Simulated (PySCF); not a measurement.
# SiH4O: frequency calculation

SiH4O, computed with RKS PBE0-D4/def2-TZVP, density fitting (PySCF 2.14.0).

The geometry comes from this level: PBE0-D4/def2-TZVP.

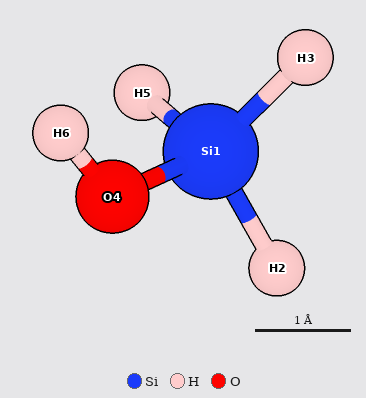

Figure 1. The structure (ball-and-stick view, seen at a tilt; atoms are numbered from 1 in the order of the input). Bond lengths as drawn: H–O 0.96 Å, H–Si 1.48 to 1.49 Å and O–Si 1.65 Å.

Summary:

| quantity | value |
| --- | --- |
| outcome | converged |
| total energy | −9986.2876 eV |
| hardware | 4 threads of Intel Xeon, 31 GiB of memory available, shared host |
| wall time | 24 s (CPU time 81 s) |
| peak memory | 1.2 GiB |

The input:
```python
import json, numpy as np
from pyscf import gto, scf, dft, mp, cc
EV, BOHR = 27.211386245988, 0.529177210903
mol = gto.M(atom="""
Si -0.464175 0.614246 -0.613438
H -0.420403 1.684468 -1.635733
H -1.866115 0.409893 -0.155008
O 0.509374 1.122359 0.615140
H 0.016174 -0.666862 -1.201292
H 0.608299 0.547967 1.374723
""", basis="def2-tzvp", charge=0, spin=0, max_memory=7225, verbose=0)
def mean_field(mol, dm=None):
    mf = dft.RKS(mol, xc="pbe0").density_fit()
    mf.conv_tol = 1e-9; mf.grids.level = 4
    mf.kernel(dm0=dm)
    if not mf.converged: mf = mf.newton().run(mf.mo_coeff, mf.mo_occ)
    assert mf.converged
    return mf
def d4(mol):
    from pyscf.dispersion.dftd4 import DFTD4Dispersion
    real = gto.M(atom=[(mol.atom_pure_symbol(i), mol.atom_coord(i)) for i in range(6)], unit='B', charge=mol.charge, spin=None, basis='def2-svp', verbose=0)
    r = DFTD4Dispersion(real, xc="pbe0", atm=True).get_dispersion(grad=True); return r["energy"], r["gradient"]
def energy_and_gradient(mol, dm=None):
    mf = mean_field(mol, dm); e, g = d4(mol)
    return mf, (mf.e_tot + e) * EV, (mf.nuc_grad_method().kernel()[:6] + g) * EV / BOHR
out = {}
from pyscf.hessian import thermo
mf = mean_field(mol); n = mol.natm; h = mf.Hessian().kernel(); x0 = mol.atom_coords()
for i in range(n):
    for a in range(3):
        g = []
        for s in (1, -1):
            x = x0.copy(); x[i, a] += s * 0.005; g.append(d4(mol.set_geom_(x, unit='B', inplace=False))[1])
        h[i, :, a, :] += (g[0] - g[1]) / 0.01
for i in range(n): h[i, i] -= h[i].sum(0)  # translational sum rule: the analytic Hessian lacks the grid's response
w = thermo.harmonic_analysis(mol, h, imaginary_freq=False)['freq_wavenumber']; r = w[w > 0] * 1.239842e-4; T = [298.15, 498.15, 698.15, 898.15]
print("Vibrations: " + " ".join(f"{a:.2f}" for a in w) + f" cm⁻¹, zero-point energy {r.sum() / 2:.6f} eV")
A = [r.sum() / 2 + 8.617333e-5 * t * np.log(1 - np.exp(-r / 8.617333e-5 / t)).sum() for t in T]
out.update(energy=(mf.e_tot + d4(mol)[0]) * EV, converged=True, hessian=(h.transpose(0, 2, 1, 3).reshape(3 * n, -1) * EV / BOHR**2).round(5).tolist(), temperatures=T, free_energy=A)
out['s2'] = mf.spin_square()[0]; out['nelec'] = mol.nelec
print(f"Total energy {out['energy']:.6f} eV, <S^2> {out['s2']:.4f}")
json.dump(out, open("out.json", "w"), default=float)
```

Run as:
```bash
OMP_NUM_THREADS=4 python run.py
```

Output:
```
Vibrations: 193.01 679.70 719.33 847.33 907.85 946.58 966.76 993.04 2205.95 2210.63 2257.67 3932.05 cm⁻¹, zero-point energy 1.045181 eV
Total energy -9986.287637 eV, <S^2> 0.0000
```

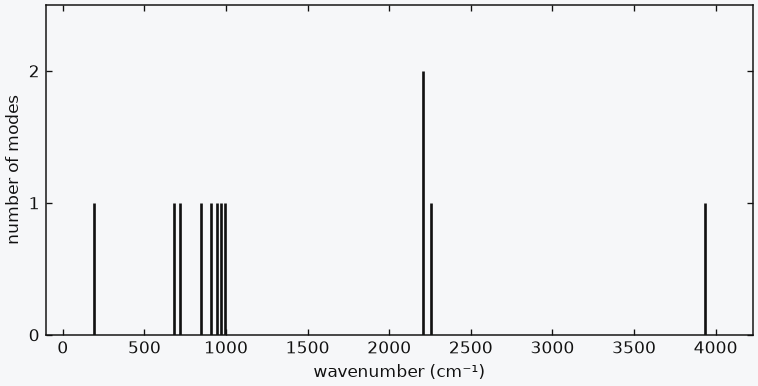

Figure 2. Harmonic vibrational wavenumbers from the force constants; neighbouring modes closer than 17 cm⁻¹ are counted in one stick. 12 modes from 193 to 3932 cm⁻¹, none imaginary.
